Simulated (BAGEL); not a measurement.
# BPNH3Cl (SMILES [NH]B(P)Cl) at UHF/cc-pVDZ (density fitting with qzvpp-jkfit)

Aim: the vertical ionisation energy of BPNH3Cl at UHF/cc-pVDZ (density fitting with qzvpp-jkfit), from 2 runs. 

Program for the calculation: BAGEL 1.2.2.

32 further runs of the same task are left out: 32 set aside as unsound or not needed.

## (1) Starting point

The species is BPNH3Cl (7 atoms), meant as a doublet with charge 0. As SMILES, `[NH]B(P)Cl`. The shape is that of a GFN2-xTB optimisation. This is one conformer, not always the lowest.

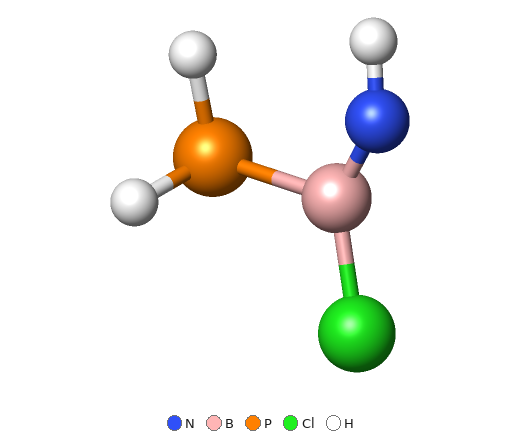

The structure, seen from a chosen angle (nitrogen blue, boron pink, phosphorus orange, chlorine green, hydrogen white).

## (2) The energy at UHF/cc-pVDZ (density fitting with qzvpp-jkfit)

The input, job.json:

```json
{ "bagel": [

{
  "title": "molecule",
  "basis": "cc-pvdz.json",
  "df_basis": "qzvpp-jkfit",
  "angstrom": true,
  "geometry": [
    { "atom": "N", "xyz": [      -0.785510,       1.082410,      -0.724090 ] },
    { "atom": "B", "xyz": [      -0.724020,      -0.173150,      -0.395960 ] },
    { "atom": "P", "xyz": [       0.585420,      -0.644320,       1.113380 ] },
    { "atom": "Cl", "xyz": [      -1.425810,      -1.604560,      -1.018610 ] },
    { "atom": "H", "xyz": [      -0.456680,       1.970710,      -0.416170 ] },
    { "atom": "H", "xyz": [       1.270710,       0.566250,       1.185630 ] },
    { "atom": "H", "xyz": [       1.535900,      -1.197350,       0.255820 ] }
  ]
},

{ "title": "uhf", "nopen": 1 },

{ "title": "print", "file": "orbitals.molden", "orbitals": true }

]}
```

The basis set cc-pVDZ is read from a file made from the Basis Set Exchange's data (not shown).

Run with:

```bash
$ BAGEL_NUM_THREADS=1 BAGEL job.json > job.out
```

The log of the run:

```text
* using 1 threads per process

  ===============================================================
  ===============================================================

  *** Geometry ***

  { "atom" : "N", "xyz" : [     -1.484399,      2.045458,     -1.368332 ] },
  { "atom" : "B", "xyz" : [     -1.368200,     -0.327206,     -0.748256 ] },
  { "atom" : "P", "xyz" : [      1.106283,     -1.217588,      2.103983 ] },
  { "atom" : "Cl", "xyz" : [     -2.694390,     -3.032179,     -1.924894 ] },
  { "atom" : "H", "xyz" : [     -0.863000,      3.724102,     -0.786447 ] },
  { "atom" : "H", "xyz" : [      2.401294,      1.070057,      2.240516 ] },
  { "atom" : "H", "xyz" : [      2.902430,     -2.262664,      0.483430 ] },

  Number of auxiliary basis functions:      462

  Since a DF basis is specified, we compute 2- and 3-index integrals:
    o Being stored without compression. Storage requirement is 0.023 GB

  Number of basis functions:       79
  Number of electrons      :       47

    * METHOD: MOLECULE                             0.21

  *** Open-shell HF ***

  === Nuclear Repulsion ===
   176.8321595676

      * DIIS with orbital gradients will be used.

  === UHF iteration (cc-pvdz.json) ===
      0       -880.74434828          0.04194446           0.14
      1       -880.79307544          0.04854107           0.14
      2       -880.85470700          0.03896608           0.14
      3       -881.11055461          0.00411958           0.14
      4       -881.12097947          0.00224624           0.14
      5       -881.12521057          0.00199155           0.14
      6       -881.13080969          0.00152758           0.14
      7       -881.13539150          0.00061448           0.14
      8       -881.13582071          0.00061484           0.14
      9       -881.13615955          0.00019357           0.14
     10       -881.13621493          0.00021438           0.14
     11       -881.13626483          0.00011512           0.14
     12       -881.13629376          0.00009144           0.14
     13       -881.13631785          0.00006812           0.14
     14       -881.13632972          0.00004594           0.14
     15       -881.13633837          0.00001545           0.14
     16       -881.13633945          0.00000818           0.15
     17       -881.13633979          0.00000499           0.14
     18       -881.13633992          0.00000299           0.14
     19       -881.13633996          0.00000130           0.14
     20       -881.13633997          0.00000061           0.14
     21       -881.13633997          0.00000042           0.14
     22       -881.13633997          0.00000019           0.14
     23       -881.13633997          0.00000009           0.14
     24       -881.13633997          0.00000005           0.14
     25       -881.13633997          0.00000003           0.14
     26       -881.13633997          0.00000001           0.14
     27       -881.13633997          0.00000001           0.14
    * SCF iteration converged.

    * S^2 (UHF) is 0.7871

    * Permanent dipole moment:
           (   -0.231724,    -1.018722,     0.085246) a.u.

    * METHOD: UHF                                  4.17

    * METHOD: PRINT                                0.01

  ===============================================================
```

Run time: 4.8 s. Hardware: 1 thread of Arm Neoverse V2, shared host; peak memory 0.11 GiB.

## (3) The singlet cation, same level

The input, hf.json:

```json
{ "bagel": [

{
  "title": "molecule",
  "basis": "cc-pvdz.json",
  "df_basis": "qzvpp-jkfit",
  "angstrom": "true",
  "geometry": [
    { "atom": "N", "xyz": [      -0.785510,       1.082410,      -0.724090 ] },
    { "atom": "B", "xyz": [      -0.724020,      -0.173150,      -0.395960 ] },
    { "atom": "P", "xyz": [       0.585420,      -0.644320,       1.113380 ] },
    { "atom": "Cl", "xyz": [      -1.425810,      -1.604560,      -1.018610 ] },
    { "atom": "H", "xyz": [      -0.456680,       1.970710,      -0.416170 ] },
    { "atom": "H", "xyz": [       1.270710,       0.566250,       1.185630 ] },
    { "atom": "H", "xyz": [       1.535900,      -1.197350,       0.255820 ] }
  ]
},

{
  "title": "hf",
  "charge": 1
},

{
  "title": "print",
  "file": "orbitals.molden",
  "orbitals": "true"
}

]}
```

The basis set cc-pVDZ is read from a file made from the Basis Set Exchange's data (not shown).

Run with:

```bash
$ BAGEL_NUM_THREADS=1 BAGEL hf.json > hf.out
```

The log of the run:

```text
* using 1 threads per process

  ===============================================================
  ===============================================================

  *** Geometry ***

  { "atom" : "N", "xyz" : [     -1.484399,      2.045458,     -1.368332 ] },
  { "atom" : "B", "xyz" : [     -1.368200,     -0.327206,     -0.748256 ] },
  { "atom" : "P", "xyz" : [      1.106283,     -1.217588,      2.103983 ] },
  { "atom" : "Cl", "xyz" : [     -2.694390,     -3.032179,     -1.924894 ] },
  { "atom" : "H", "xyz" : [     -0.863000,      3.724102,     -0.786447 ] },
  { "atom" : "H", "xyz" : [      2.401294,      1.070057,      2.240516 ] },
  { "atom" : "H", "xyz" : [      2.902430,     -2.262664,      0.483430 ] },

  Number of auxiliary basis functions:      462

  Since a DF basis is specified, we compute 2- and 3-index integrals:
    o Being stored without compression. Storage requirement is 0.023 GB

  Number of basis functions:       79
  Number of electrons      :       47

    * METHOD: MOLECULE                             0.21

  *** RHF ***

  === Nuclear Repulsion ===
   176.8321595676

      * DIIS with orbital gradients will be used.

  === RHF iteration (cc-pvdz.json) ===
      0       -880.30471890          0.02451408           0.07
      1       -879.97823473          0.04107566           0.07
      2       -880.74018744          0.00636941           0.07
      3       -880.76530596          0.00218198           0.07
      4       -880.77019598          0.00097775           0.07
      5       -880.77176781          0.00047486           0.07
      6       -880.77224785          0.00016588           0.07
      7       -880.77231020          0.00006664           0.07
      8       -880.77231715          0.00002959           0.07
      9       -880.77231859          0.00001641           0.07
     10       -880.77231921          0.00001091           0.07
     11       -880.77231948          0.00000597           0.07
     12       -880.77231960          0.00000435           0.07
     13       -880.77231968          0.00000322           0.07
     14       -880.77231973          0.00000227           0.07
     15       -880.77231976          0.00000107           0.07
     16       -880.77231977          0.00000052           0.07
     17       -880.77231977          0.00000031           0.07
     18       -880.77231977          0.00000016           0.07
     19       -880.77231977          0.00000010           0.07
     20       -880.77231977          0.00000005           0.07
     21       -880.77231977          0.00000004           0.07
     22       -880.77231977          0.00000003           0.07
     23       -880.77231977          0.00000002           0.07
     24       -880.77231977          0.00000001           0.07
     25       -880.77231977          0.00000001           0.07
    * SCF iteration converged.

    * Permanent dipole moment:
           (   -1.251794,    -1.346129,    -0.950993) a.u.

    * METHOD: HF                                   1.98

    * METHOD: PRINT                                0.01

  ===============================================================
```

It took 2.4 s on 1 thread of Arm Neoverse V2, shared host; peak memory 0.11 GiB.

## (4) Results

At UHF/cc-pVDZ (density fitting with qzvpp-jkfit):

| quantity | value |
| --- | --- |
| doublet BPNH3Cl: total energy | -881.13634 Eh |
| doublet BPNH3Cl: dipole moment | 2.66 D |
| doublet BPNH3Cl: ⟨S²⟩ | 0.787 |
| singlet cation: total energy | -880.77232 Eh |
| singlet cation: HOMO energy | -17.10 eV |
| singlet cation: LUMO energy | -8.09 eV |
| singlet cation: HOMO–LUMO gap | 9.01 eV |
| vertical ionisation energy (to the singlet cation) | 9.905 eV |

**Reading.** The vertical ionisation energy comes to 9.91 eV (228 kcal/mol). Only the singlet of the ionised species was computed; a triplet could lie lower.
